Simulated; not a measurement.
# TiGaO (element-swapped structure, charge -2): how the settings move a single-point run

Aim: see which settings change the result for TiGaO (element-swapped structure, charge -2), by how much, and at what cost.

Computed with an electronic-structure code (reference: DFT PBE, plane waves, PAW, scalar-relativistic, no spin polarisation, unless a step's input says otherwise).

### 1 The system as given

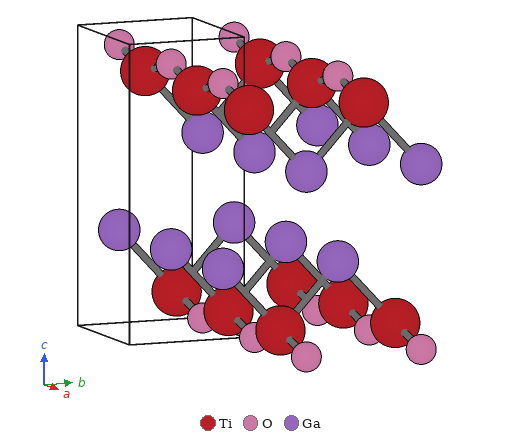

The starting structure, seen slightly off an axis (titanium red, oxygen pink, gallium purple). 3×2×1 cells are drawn.

Structure file:

```cif
data_structure
_symmetry_space_group_name_H-M 'P 1'
_symmetry_Int_Tables_number 1
_cell_length_a 3.4165
_cell_length_b 3.1458
_cell_length_c 7.6945
_cell_angle_alpha 90.000
_cell_angle_beta 90.000
_cell_angle_gamma 90.000
_cell_volume 82.70
loop_
_atom_site_label
_atom_site_type_symbol
_atom_site_fract_x
_atom_site_fract_y
_atom_site_fract_z
_atom_site_occupancy
Ti1 Ti 0.25000 0.75000 0.11080 1
Ti2 Ti 0.75000 0.25000 0.88920 1
O1 O 0.25000 0.25000 0.94500 1
O2 O 0.75000 0.75000 0.05500 1
Ga1 Ga 0.25000 0.25000 0.32800 1
Ga2 Ga 0.75000 0.75000 0.67200 1
```

### 2 The reference run

input.yaml

```yaml
crystal:
  lattice:
    - [3.416474, 0.0, 0.0]
    - [0.0, 3.145827, 0.0]
    - [0.0, 0.0, 7.69451]
  atoms:
    - { symbol: Ti, position: [0.25, 0.75, 0.1108] }
    - { symbol: Ti, position: [0.75, 0.25, 0.8892] }
    - { symbol: O, position: [0.25, 0.25, 0.945] }
    - { symbol: O, position: [0.75, 0.75, 0.055] }
    - { symbol: Ga, position: [0.25, 0.25, 0.328] }
    - { symbol: Ga, position: [0.75, 0.75, 0.672] }
  symmetry: { tolerance: 0.0003 }
kpoints:
  mp_grid: { grid: [5, 6, 3], shift: [0, 0, 0] }
magnetization:
  spin_polarized: false
scf:
  occupations: { method: fermi_dirac }
hamiltonian:
  pseudopotentials: { kind: paw }
  xc: pbe
total_charge: -2
basis:
  ecutwfc: 420
output:
  forces: true
  stress: true
  eigenvalues: true
```

On the command line:

```sh
dft run input.yaml --threads 1 --pin off --max-ram 2560MiB --backend cpu --events-out ev --progress --plain --runs-dir out
```

Output, cut to the lines that bear on the results:

```text
Warning: RAYON_NUM_THREADS=1 ignored (pool sized by the plan → 1); use --threads N
[...]
Pseudopotentials: kind: paw
Pseudopotential: Ti, paw, valence charge 12, recommended cutoff 420 eV (normal), Ti.paw
Pseudopotential: O, paw, valence charge 6, recommended cutoff 420 eV (normal), O.paw
Pseudopotential: Ga, paw, valence charge 13, recommended cutoff 420 eV (normal), Ga.paw
Functional definition: PBE
[...]
Crystal: 6 atoms, lattice volume = 82.698 Å³
Basis set: ecut = 420 eV, 1617 PW (Γ), exchange–correlation on 48×48×108 points (8 copies of the dense FFT grid, shifted against one another)
Bands: 39, of which v1, the nominal top of the filled ones, is band 32 counted from 1 (31 counted from 0)
Symmetry: 8 space group operations
Space group: Pmmn (ITA 59), of the structure as read, at distance tolerance 1.3e-3 Å
k-points: 24 of 90
[...]
SCF iter   1: F=—  HF=-13687.402376 eV  |F-HF|=—  |Δ(HF+E_count)|=         —  Δρ=1.87e-1  dr2=8.11e1  ethr=1.77e-3  ⟨swp⟩=6.4  Hψ=4075  notcnv=0
[...]
SCF iter  11: F=-13674.521082 eV  HF=-13674.521082 eV  |F-HF|=1.47e-8  |Δ(HF+E_count)|=   3.65e-8  Δρ=8.42e-6  dr2=5.45e-8  ethr=1.56e-10  ⟨swp⟩=7.5  Hψ=4353  notcnv=0
[...]
SCF converged after 11 iterations
Free energy (F): -13674.521082 eV
[...]
E sigma→0 (E₀):  -13674.440859 eV
Entropy (-TS):   -0.160445 eV (-26.741 meV/atom)
Fermi energy:    12.481392 eV
[...]
--- Forces (eV/Å), atoms counted from 1 ---
  atom   1  Ti     0.00000000     0.00000000     0.94751915
  atom   2  Ti     0.00000000    -0.00000000    -0.94751915
  atom   3  O      0.00000000     0.00000000     0.68130017
  atom   4  O      0.00000000    -0.00000000    -0.68130017
  atom   5  Ga     0.00000000     0.00000000     4.89655417
  atom   6  Ga     0.00000000    -0.00000000    -4.89655417
[...]
--- Stress (GPa, compression-positive) ---
       56.649799      -0.000000      -0.000000
       -0.000000       9.924778       0.000000
       -0.000000       0.000000      33.018666
  P = ⅓ Tr σ = 33.1977 GPa (331.977 kbar)
--- Band table (eV; the first three rows and the last of 24) ---
[...]
```

Run time: 5 s. Hardware: 1 thread of AMD EPYC 7R13 (Zen 3), shared host; peak memory 0.44 GiB.

### 3 Changing settings: xc lda, xc_grid 1

Changes to input.yaml since step 2:

```diff
@@ -21,3 +21,3 @@
   pseudopotentials: { kind: paw }
-  xc: pbe
+  xc: lda
 total_charge: -2
@@ -25,2 +25,3 @@
   ecutwfc: 420
+  xc_grid: 1
 output:
```

On the command line:

```sh
dft run input.yaml --threads 1 --pin off --max-ram 2560MiB --backend cpu --events-out ev --progress --plain --runs-dir out
```

Output:

```text
Warning: RAYON_NUM_THREADS=1 ignored (pool sized by the plan → 1); use --threads N
Engine: dft, x86_64-unknown-linux-gnu
[... 4 set-up lines as earlier in the session ...]
Functional definition: SPW92
  exchange = slater_x
  correlation = pw_c
Crystal: 6 atoms, lattice volume = 82.698 Å³
Basis set: ecut = 420 eV, 1617 PW (Γ)
Bands: 39, of which v1, the nominal top of the filled ones, is band 32 counted from 1 (31 counted from 0)
[... 2 set-up lines as earlier in the session ...]
k-points: 24 of 90
Non-local potential: Ti, projectors of the file, l = 0: 3, l = 1: 2, l = 2: 3, l = 3: 1
Non-local potential: O, projectors of the file, l = 0: 2, l = 1: 2, l = 2: 1
Non-local potential: Ga, projectors of the file, l = 0: 2, l = 1: 2, l = 2: 3, l = 3: 1
PAW form: soft (Blöchl's): semilocal exchange-correlation on the pseudo side does not see the compensation charge
PAW frozen core: Ti, regenerated for the run's functional, and the local potential with it (the file was generated under x = pbe(κ = 0.804, μ = 0.2195149727645171), c = pbe(β = 0.06672455060314922))
PAW frozen core: O, regenerated for the run's functional, and the local potential with it (the file was generated under x = pbe(κ = 0.804, μ = 0.2195149727645171), c = pbe(β = 0.06672455060314922))
PAW frozen core: Ga, regenerated for the run's functional, and the local potential with it (the file was generated under x = pbe(κ = 0.804, μ = 0.2195149727645171), c = pbe(β = 0.06672455060314922))
PAW one-centre angular grid: Ti, 590 points (default); XC on 64 Gauss nodes
PAW one-centre angular grid: O, 110 points (default); XC on 64 Gauss nodes
PAW one-centre angular grid: Ga, 590 points (default); XC on 64 Gauss nodes
Initial density: superposition of atomic densities (neutral atoms scaled as one to the charged cell's electrons: chi_scale 0, normalization atom), corrected by the library's trained network
Initial wavefunctions: pseudopotential atomic-orbital guess
Functional: x = slater, c = lda
SCF iter   1: F=—  HF=-13414.708834 eV  |F-HF|=—  |Δ(HF+E_count)|=         —  Δρ=1.93e-1  dr2=8.26e1  ethr=1.77e-3  ⟨swp⟩=6.3  Hψ=3954  notcnv=0
preconditioner: auto → Kerker (q_TF=auto, 2.614 Å⁻¹)  [metal: Δε(μ)=0.108 eV  Ē_g=16.319 eV  σ=0.100 eV  W_gap=0.26  n_scr=26 (ndim 8)  ℏωp=31.6 eV  f_vac=0.000  D(μ)=2.41/eV (n_scr^D=16)]
SCF iter   2: F=—  HF=-13404.267072 eV  |F-HF|=—  |Δ(HF+E_count)|=    1.04e1  Δρ=6.44e-2  dr2=2.51e1  ethr=1.77e-3  ⟨swp⟩=4.0  Hψ=2318  notcnv=0  defer=10
SCF iter   3: F=—  HF=-13402.230375 eV  |F-HF|=—  |Δ(HF+E_count)|=    2.04e0  Δρ=4.76e-2  dr2=1.95e0  ethr=1.77e-3  ⟨swp⟩=3.9  Hψ=1982  notcnv=0  defer=1
SCF iter   4: F=—  HF=-13401.696304 eV  |F-HF|=—  |Δ(HF+E_count)|=   5.34e-1  Δρ=2.10e-2  dr2=8.67e-1  ethr=1.77e-3  ⟨swp⟩=2.7  Hψ=1848  notcnv=0
SCF iter   5: F=—  HF=-13401.566705 eV  |F-HF|=—  |Δ(HF+E_count)|=   1.30e-1  Δρ=9.59e-3  dr2=4.90e-1  ethr=1.35e-3  ⟨swp⟩=3.0  Hψ=1538  notcnv=0
SCF iter   6: F=—  HF=-13401.505305 eV  |F-HF|=—  |Δ(HF+E_count)|=   6.14e-2  Δρ=3.42e-3  dr2=5.87e-2  ethr=7.66e-4  ⟨swp⟩=2.0  Hψ=1116  notcnv=0
SCF iter   7: F=—  HF=-13401.497442 eV  |F-HF|=—  |Δ(HF+E_count)|=   7.86e-3  Δρ=7.69e-4  dr2=1.36e-3  ethr=9.17e-5  ⟨swp⟩=1.3  Hψ=1123  notcnv=0
SCF iter   8: F=—  HF=-13401.497466 eV  |F-HF|=—  |Δ(HF+E_count)|=   2.45e-5  Δρ=2.72e-4  dr2=4.87e-5  ethr=2.12e-6  ⟨swp⟩=3.0  Hψ=1747  notcnv=0
SCF iter   9: F=—  HF=-13401.497471 eV  |F-HF|=—  |Δ(HF+E_count)|=   4.54e-6  Δρ=9.73e-5  dr2=1.73e-5  ethr=7.60e-8  ⟨swp⟩=2.6  Hψ=1503  notcnv=0
SCF iter  10: F=—  HF=-13401.497470 eV  |F-HF|=—  |Δ(HF+E_count)|=   1.40e-6  Δρ=2.69e-5  dr2=6.71e-7  ethr=2.70e-8  ⟨swp⟩=2.1  Hψ=1106  notcnv=0
SCF iter  11: F=-13401.497469 eV  HF=-13401.497469 eV  |F-HF|=5.73e-8  |Δ(HF+E_count)|=   1.25e-7  Δρ=1.28e-5  dr2=9.24e-8  ethr=1.56e-10  ⟨swp⟩=8.1  Hψ=4397  notcnv=0
SCF 1 converged in 11 iterations: F = -13401.497469 eV  dr2 = 9.24e-8
SCF converged after 11 iterations
Free energy (F): -13401.497469 eV
Harris-Foulkes:  -13401.497469 eV  (|F-HF|=5.73e-8)
Internal energy: -13401.336512 eV  (E = F + TS)
E sigma→0 (E₀):  -13401.416991 eV
Entropy (-TS):   -0.160957 eV (-26.826 meV/atom)
Fermi energy:    12.136547 eV
--- Per-component energies (eV) ---
  E_band       = -389.634999
  E_kinetic    = 1193.817530
  E_local      = -7697.342279  (includes V_loc(G=0)·N_el)
  E_nonlocal   = 978.800578
  E_hartree    = 3478.755955
  E_xc         = -507.253341
  E_vxc        = -587.039898  (∫ρ·V_xc dr)
  E_paw        = -6115.482530  (= ΣΔE_a)
  E_vpaw       = -1235.388341  (= ΣTr[D̂ρ^β])
  E_aug_tail   = 0.005148  (compensation charges beyond the density's cutoff)
  E_ewald      = -4736.940276
  E_core_change = 4.302703  (= ΣΔE_core)
  E_smearing   = -0.160957  (= −TS)
  E_closure    = -0.000000  (closes the sum)
  E_deformation_potential = -38.315042  (in the stress; not in F)
  Σ components = -13401.497469   (vs F -13401.497469, Δ=0.00e0)
--- Forces (eV/Å), atoms counted from 1 ---
  atom   1  Ti     0.00000000     0.00000000     0.59531955
  atom   2  Ti     0.00000000    -0.00000000    -0.59531955
  atom   3  O      0.00000000     0.00000000     0.84639385
  atom   4  O      0.00000000    -0.00000000    -0.84639385
  atom   5  Ga     0.00000000     0.00000000     4.24720811
  atom   6  Ga     0.00000000    -0.00000000    -4.24720811
  max |Σ_I F_I| component: 0.00e0 eV/Å
--- Stress (GPa, compression-positive) ---
       44.761257      -0.000000      -0.000000
       -0.000000      -0.803670       0.000000
       -0.000000       0.000000      22.358964
  P = ⅓ Tr σ = 22.1055 GPa (221.055 kbar)
--- Band table (eV; the first three rows and the last of 24) ---
  k-point 0: bands = ["-44.8151", "-44.6631", "-22.1070", "-21.7600", "-21.7474", "-21.4411", "-21.2565", "-21.1626", "-9.9834", "-9.3327", "-3.7670", "-3.7428", "-3.7268", "-3.6970", "-3.6605", "-3.6500", "-3.6318", "-3.5965", "-3.5510", "-3.5419", "2.5394", "2.7731", "3.8441", "3.9255", "3.9423", "5.8427", "6.1038", "7.1314", "9.3356", "11.5475", "11.7552", "12.7885", "12.8051", "12.9424", "12.9907", "13.5396", "13.5516", "15.0603", "16.8148"]
  k-point 1: bands = ["-44.8151", "-44.6631", "-22.1071", "-21.7599", "-21.7474", "-21.4411", "-21.2566", "-21.1625", "-9.9832", "-9.3327", "-3.7631", "-3.7474", "-3.7245", "-3.6993", "-3.6669", "-3.6437", "-3.6325", "-3.5957", "-3.5509", "-3.5420", "2.1099", "3.6346", "3.8446", "3.9421", "3.9551", "5.0255", "6.1024", "7.1306", "10.1767", "11.6494", "11.7552", "12.4107", "12.5950", "13.0891", "13.2056", "13.4545", "13.5396", "14.5248", "16.6600"]
  k-point 2: bands = ["-44.7991", "-44.6673", "-22.0776", "-21.7659", "-21.7626", "-21.5470", "-21.2301", "-21.2114", "-9.8862", "-9.3336", "-3.7376", "-3.7195", "-3.7127", "-3.6985", "-3.6509", "-3.6386", "-3.6297", "-3.6001", "-3.5632", "-3.5564", "2.7644", "3.0044", "3.9116", "3.9262", "4.0663", "5.9726", "6.1535", "6.7574", "9.8131", "10.4870", "11.5804", "12.3045", "12.7556", "13.2903", "13.4147", "13.6523", "13.7151", "14.6799", "16.3763"]
  k-point 23: bands = ["-44.7027", "-44.7027", "-22.4220", "-22.4220", "-21.5010", "-21.5010", "-21.3595", "-21.3595", "-8.1688", "-8.1688", "-3.7349", "-3.7349", "-3.6582", "-3.6582", "-3.6398", "-3.6398", "-3.6211", "-3.6211", "-3.5138", "-3.5138", "2.3700", "2.3700", "3.9076", "3.9076", "5.3145", "5.3145", "6.7938", "6.7938", "9.6338", "9.6338", "11.7091", "11.7091", "12.2648", "12.2648", "13.0795", "13.0795", "14.1298", "14.1298", "14.7551"]
```

Wall time 5.5 s (1 thread of AMD EPYC 7R13 (Zen 3), shared host); peak memory 0.44 GiB.

A change of functional puts the total energy on another scale; the pressure goes from 33.2 to 22.1 GPa and the largest force goes from 4.90 to 4.25 eV/Å. The numerical grids changed too.

### 4 Variant: mixing.algorithm anderson, mixing.beta 0.7, mixing.ndim 16

Changes to input.yaml since step 2:

```diff
@@ -19,2 +19,3 @@
   occupations: { method: fermi_dirac }
+  mixing: { algorithm: anderson, beta: 0.7, ndim: 16 }
 hamiltonian:
```

On the command line:

```sh
dft run input.yaml --threads 1 --pin off --max-ram 2560MiB --backend cpu --events-out ev --progress --plain --runs-dir out
```

Output, cut to the lines that bear on the results:

```text
Warning: RAYON_NUM_THREADS=1 ignored (pool sized by the plan → 1); use --threads N
[...]
[... 5 set-up lines as earlier in the session ...]
[...]
Crystal: 6 atoms, lattice volume = 82.698 Å³
Basis set: ecut = 420 eV, 1617 PW (Γ), exchange–correlation on 48×48×108 points (8 copies of the dense FFT grid, shifted against one another)
Bands: 39, of which v1, the nominal top of the filled ones, is band 32 counted from 1 (31 counted from 0)
[... 2 set-up lines as earlier in the session ...]
k-points: 24 of 90
[...]
SCF converged after 12 iterations
Stability not checked: this state was not tested for a lower state beside it, because the mixer in use, unlike msr1, does not test its closes by its own steps (another_mixer; see scf.mixing.algorithm and scf.lower_state_search)
Free energy (F): -13674.521082 eV
[...]
E sigma→0 (E₀):  -13674.440859 eV
Entropy (-TS):   -0.160445 eV (-26.741 meV/atom)
Fermi energy:    12.481365 eV
[...]
--- Forces (eV/Å), atoms counted from 1 ---
  atom   1  Ti     0.00000000     0.00000000     0.94764618
  atom   2  Ti     0.00000000    -0.00000000    -0.94764618
  atom   3  O      0.00000000     0.00000000     0.68130641
  atom   4  O      0.00000000    -0.00000000    -0.68130641
  atom   5  Ga     0.00000000     0.00000000     4.89646934
  atom   6  Ga     0.00000000    -0.00000000    -4.89646934
[...]
--- Stress (GPa, compression-positive) ---
       56.653225      -0.000000      -0.000000
       -0.000000       9.926984       0.000000
       -0.000000       0.000000      33.021103
  P = ⅓ Tr σ = 33.2004 GPa (332.004 kbar)
--- Band table (eV; the first three rows and the last of 24) ---
[...]
```

Run time: 5.7 s. Hardware: 1 thread of AMD EPYC 7R13 (Zen 3), shared host; peak memory 0.44 GiB.

With the changed mixing the energy agrees within 0.5 meV/atom. Cost: 12 SCF cycles against 11.

### 5 Variant: mp_grid.grid [6, 8, 4], ecutwfc 40.4 Ry

Changes to input.yaml since step 2:

```diff
@@ -14,3 +14,3 @@
 kpoints:
-  mp_grid: { grid: [5, 6, 3], shift: [0, 0, 0] }
+  mp_grid: { grid: [6, 8, 4], shift: [0, 0, 0] }
 magnetization:
@@ -24,3 +24,3 @@
 basis:
-  ecutwfc: 420
+  ecutwfc: "40.4 Ry"
 output:
@@ -29 +29,5 @@
   eigenvalues: true
+  write_density: true
+  write_potential: true
+  elf: true
+  volumetric_format: npy
```

On the command line:

```sh
dft run input.yaml --threads 1 --pin off --max-ram 2560MiB --backend cpu --events-out ev --progress --plain --runs-dir out
```

Output, cut to the lines that bear on the results:

```text
Warning: RAYON_NUM_THREADS=1 ignored (pool sized by the plan → 1); use --threads N
[...]
[... 5 set-up lines as earlier in the session ...]
[...]
Crystal: 6 atoms, lattice volume = 82.698 Å³
Basis set: ecut = 549.6700021689576 eV, 2409 PW (Γ), exchange–correlation on 54×50×120 points (8 copies of the dense FFT grid, shifted against one another)
Bands: 39, of which v1, the nominal top of the filled ones, is band 32 counted from 1 (31 counted from 0)
[... 2 set-up lines as earlier in the session ...]
k-points: 60 of 192
[...]
SCF iter  11: F=-13674.548839 eV  HF=-13674.548839 eV  |F-HF|=1.60e-8  |Δ(HF+E_count)|=   2.83e-9  Δρ=1.16e-5  dr2=7.93e-8  ethr=1.56e-10  ⟨swp⟩=8.6  Hψ=18091  notcnv=0
[...]
SCF converged after 11 iterations
Free energy (F): -13674.548839 eV
[...]
E sigma→0 (E₀):  -13674.471945 eV
Entropy (-TS):   -0.153788 eV (-25.631 meV/atom)
Fermi energy:    12.473534 eV
[...]
--- Forces (eV/Å), atoms counted from 1 ---
  atom   1  Ti     0.00000000     0.00000000     0.94081730
  atom   2  Ti     0.00000000    -0.00000000    -0.94081730
  atom   3  O      0.00000000     0.00000000     0.65789463
  atom   4  O      0.00000000    -0.00000000    -0.65789463
  atom   5  Ga     0.00000000     0.00000000     4.91761246
  atom   6  Ga     0.00000000    -0.00000000    -4.91761246
[...]
--- Stress (GPa, compression-positive) ---
       56.312603      -0.000000      -0.000000
       -0.000000      10.012182       0.000000
       -0.000000       0.000000      33.262352
  P = ⅓ Tr σ = 33.1957 GPa (331.957 kbar)
--- Band table (eV; the first three rows and the last of 60) ---
[...]
```

Wall time 25 s (1 thread of AMD EPYC 7R13 (Zen 3), shared host); peak memory 0.56 GiB.

Changing the k-point mesh and cutoff moves the energy by -4.6 meV/atom, and the largest force goes from 4.90 to 4.92 eV/Å. More than one kind of setting changed, and this run alone doesn't tell their shares apart.

### 6 Variant: symmetry.detect false, occupations.method cold, occupations.width 0.3, xc_grid 4, tolerance left out

Changes to input.yaml since step 2:

```diff
@@ -12,3 +12,3 @@
     - { symbol: Ga, position: [0.75, 0.75, 0.672] }
-  symmetry: { tolerance: 0.0003 }
+  symmetry: { detect: false }
 kpoints:
@@ -18,3 +18,3 @@
 scf:
-  occupations: { method: fermi_dirac }
+  occupations: { method: cold, width: 0.3 }
 hamiltonian:
@@ -25,2 +25,3 @@
   ecutwfc: 420
+  xc_grid: 4
 output:
```

On the command line:

```sh
dft run input.yaml --threads 1 --pin off --max-ram 2560MiB --backend cpu --events-out ev --progress --plain --runs-dir out
```

Output, cut to the lines that bear on the results:

```text
Warning: RAYON_NUM_THREADS=1 ignored (pool sized by the plan → 1); use --threads N
[...]
[... 5 set-up lines as earlier in the session ...]
[...]
Crystal: 6 atoms, lattice volume = 82.698 Å³
Basis set: ecut = 420 eV, 1617 PW (Γ), exchange–correlation on 96×96×216 points (64 copies of the dense FFT grid, shifted against one another)
Bands: 39, of which v1, the nominal top of the filled ones, is band 32 counted from 1 (31 counted from 0)
Symmetry: 1 space group operations
k-points: 46 of 90 (time reversal used)
[...]
Stability not checked: this state was not tested for a lower state beside it, because cold or Methfessel-Paxton smearing, or corrected tetrahedra, fill the levels in a way that the test cannot read (fill_not_monotonic; see scf.lower_state_search)
Free energy (F): -13674.453288 eV
[...]
E sigma→0 (E₀):  -13674.442712 eV
Entropy (-TS):   -0.031729 eV (-5.288 meV/atom)
Fermi energy:    12.489916 eV
[...]
--- Forces (eV/Å), atoms counted from 1 ---
  atom   1  Ti    -0.00000022    -0.00000018     0.93210190
  atom   2  Ti     0.00000015     0.00000018    -0.93196970
  atom   3  O      0.00000003    -0.00000007     0.61418259
  atom   4  O     -0.00000010     0.00000009    -0.61428472
  atom   5  Ga    -0.00000006     0.00000013     4.84992223
  atom   6  Ga     0.00000001    -0.00000013    -4.84988795
[...]
--- Stress (GPa, compression-positive) ---
       56.645204      -0.000004      -0.000001
       -0.000005       9.818534       0.000001
       -0.000001       0.000001      32.554392
  P = ⅓ Tr σ = 33.0060 GPa (330.060 kbar)
--- Band table (eV; the first three rows and the last of 46) ---
[...]
```

Wall time 19 s (1 thread of AMD EPYC 7R13 (Zen 3), shared host); peak memory 0.51 GiB.

Changing the use of symmetry, smearing and numerical grids moves the energy by -0.3 meV/atom (σ→0 values), and the largest force goes from 4.90 to 4.85 eV/Å. Cost: 19 s against 5 s.

### 7 Side by side

| run | ending | energy change | pressure (GPa) | gap (eV) | force (eV/Å) | cycles | time |
| --- | --- | --- | --- | --- | --- | --- | --- |
| reference | converged | 0 | 33.2 | 0.00 | 4.90 | 11 | 5 s |
| 1: xc lda, xc_grid 1 | converged | not comparable | 22.1 | 0.00 | 4.25 | 11 | 5.5 s |
| 2: mixing.algorithm anderson, mixing.beta 0.7, mixing.ndim 16 | converged | 0.0 meV/atom | 33.2 | 0.00 | 4.90 | 12 | 5.7 s |
| 3: mp_grid.grid [6, 8, 4], ecutwfc 40.4 Ry | converged | -4.6 meV/atom | 33.2 | 0.00 | 4.92 | 11 | 25 s |
| 4: symmetry.detect false, occupations.method cold, occupations.width 0.3, xc_grid 4, tolerance left out | converged | -0.3 meV/atom (σ→0) | 33.0 | 0.00 | 4.85 | 11 | 19 s |

Times don't compare one to one where runs were asked for different outputs or read a saved state (see the inputs); cycles may leave out searches for a lower state.

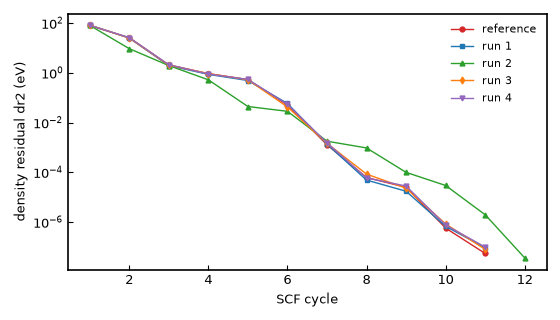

Residual by cycle in the longest SCF loop of each run; runs are numbered as in the table.

What this shows: The structure is not at rest: the sound run finds 33 GPa, so these are no properties of the relaxed crystal. The reference leaves spin out although Ti can carry a moment, so its state need not be the lowest.

The reference has limits of its own: its mesh is coarse for a cell with so small a gap or none; the charged cell sits in a uniform background, which enters energy and pressure; the structure is made up and not relaxed.
